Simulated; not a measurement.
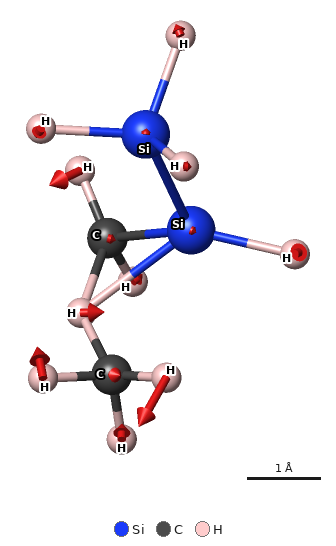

A constrained relaxation of C$_{2}$H$_{10}$Si$_{2}$. The starting structure is drawn; red arrows show the displacements, 2 times their true length. The two geometries are superimposed by the best rigid fit.

The picture is a ball-and-stick view, seen from a free direction.

The reaction that was planned forms C2–H4 and breaks Si1–C2, C3–H4 (atoms numbered from 1 in input order).

All numbers below come from RKS PBE0-D4/def2-SVP.

Input file:
```yaml
crystal:
  periodic: [false, false, false]
  atoms:
    - {symbol: Si, position_ang: [-0.629900, 0.663400, -0.188900]}
    - {symbol: C, position_ang: [1.643800, 0.421900, 0.416900]}
    - {symbol: C, position_ang: [0.061600, 0.281000, -1.840800]}
    - {symbol: H, position_ang: [1.121700, 0.068500, -0.823800]}
    - {symbol: H, position_ang: [-1.033300, 1.935100, 0.465100]}
    - {symbol: Si, position_ang: [-1.538500, -1.090400, 0.995800]}
    - {symbol: H, position_ang: [1.294900, 0.774000, 1.385100]}
    - {symbol: H, position_ang: [2.132500, -0.530300, 0.615500]}
    - {symbol: H, position_ang: [2.380000, 1.149700, 0.084500]}
    - {symbol: H, position_ang: [-0.562600, -0.286400, -2.534700]}
    - {symbol: H, position_ang: [0.446900, 1.143600, -2.387400]}
    - {symbol: H, position_ang: [-1.436600, -0.938700, 2.453000]}
    - {symbol: H, position_ang: [-2.966900, -1.216800, 0.681700]}
    - {symbol: H, position_ang: [-0.913600, -2.374600, 0.677900]}
basis:
  gaussian: {orbitals: def2-SVP}
hamiltonian: {xc: pbe0, dispersion: d4}
relax: {f_tol: 0.04, max_steps: 150, escape_saddle: false, constraints: [{distance: [1, 3]}, {distance: [0, 1]}, {distance: [2, 3]}]}
```

Launched with:
```bash
dft run in.yaml --threads 8 --pin off --events-out ev --progress --plain --max-ram 19148MiB
```

Which element moves most?

Hydrogen: up to 0.45 Å, against 0.10 Å for carbon.

Describe the change and its energy.

Over 6 geometry steps the energy falls by 31.9 kJ/mol. The largest force component left free by the constraints goes from 0.88 to 0.031 eV/Å. The largest move after the best rigid fit is that of H7, 0.45 Å. Largest moves by element: H 0.45 Å, C 0.10 Å, Si 0.04 Å. Near-neighbour distances that change, for instance: Si1–H4 1.956 → 1.833 Å, Si1–Si6 2.303 → 2.335 Å, Si6–H14 1.463 → 1.495 Å, Si6–H13 1.468 → 1.496 Å. Among the angles between lasting bonds that change: H4–C2–H7 139.1° → 158.7°, H4–C2–H8 96.3° → 82.4°, H4–C2–H9 98.7° → 86.5°. The run took 7 s on 8 threads of Arm Neoverse V2, with other jobs on the host.
